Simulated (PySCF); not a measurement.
```xyz
15

C     2.6243   -0.0872    0.0975
C     1.2183   -0.5768    0.1979
C     0.1952   -0.0715   -0.4703
C    -1.2222   -0.5494   -0.3505
C    -2.0461    0.5041    0.3210
N    -3.0083    1.0379   -0.2779
H     2.6962    0.7577   -0.5828
H     2.9865    0.2185    1.0791
H     3.2772   -0.8840   -0.2582
H     1.0662   -1.4114    0.8716
H     0.3404    0.7636   -1.1429
H    -1.2572   -1.4612    0.2504
H    -1.6470   -0.7445   -1.3365
H    -1.7152    0.7578    1.3395
H    -3.5126    1.7543    0.2402
```

Geometry: GFN2-xTB.

Theory: CAM-B3LYP/def2-SVPD, SCF density, gas phase in PySCF 2.14.0.

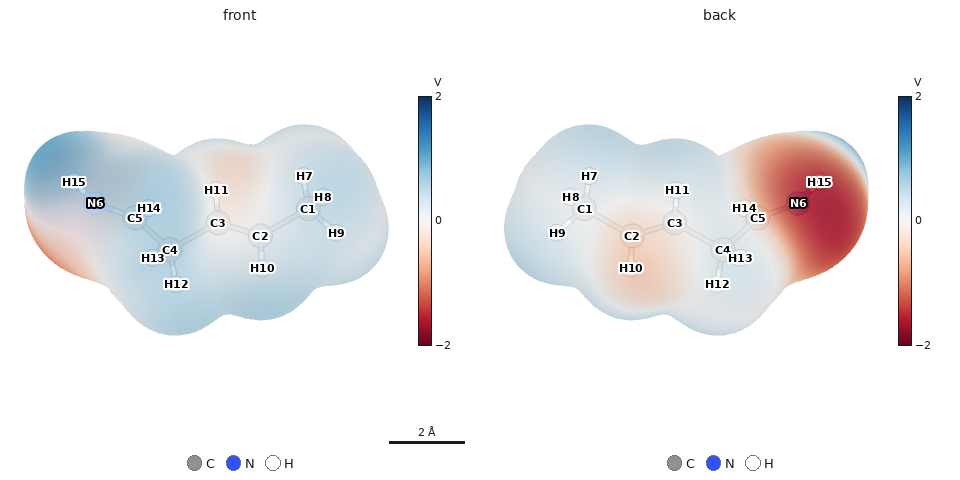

C5H9N (SMILES [H]/N=C/C/C=C/C). The molecular electrostatic potential painted on the density surface at 0.001 e/bohr³, seen from the front and from behind; red is negative and blue positive.

**Which sites attract a positive test charge, and which a negative one?**

A positive charge is drawn to the negative regions and a negative charge to the positive ones. The most negative region (about −1.6 V) lies over N6, the most positive (about +1.0 V) over H15. N6 is a likely acceptor of a hydrogen bond.

**How polar is the molecule by this calculation?**

Its dipole moment is 2.14 D.

The TDDFT CAM-B3LYP/def2-SVPD run behind this (15 atoms in its input) took 59 s of wall time on one thread of Arm Neoverse N1, with a peak memory of 0.85 GiB. The host was shared, so the time is rough.
